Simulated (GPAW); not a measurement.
# Eigenchannels: Sn chain with a Li atom on top of one atom

The transmission of a Sn chain with a Li atom on top of one atom is taken apart here into eigenchannels, independent ways through the junction (PBE in GPAW, DZP basis). They are numbered by size at each energy, so that one number can stand for different waves at different energies. The atoms stand where they were built, without relaxation. Spin–orbit coupling is left out. Both spins are treated alike.

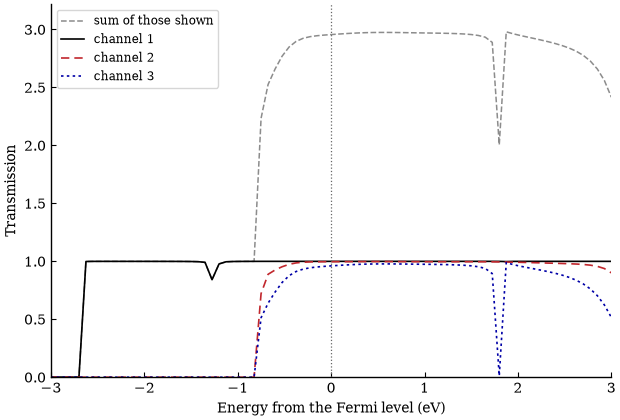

At the Fermi level channel 1, channel 2 and channel 3 pass 1.00, 1.00 and 0.96 of an electron wave for each spin. In this window channel 2 passes more than a tenth only from −0.75 eV on. The leads are straight, evenly spaced chains, which a free chain of such atoms needn't be.

Unless a measurement is named, the values are calculated.

Cost of the run (GPAW, transmission, PBE, LCAO, LiSn11, 12 atoms, k-mesh 1×1×3, basis dzp, transverse mesh 1×1): 39 s of wall time on 1 thread of Arm Neoverse V2, shared host.
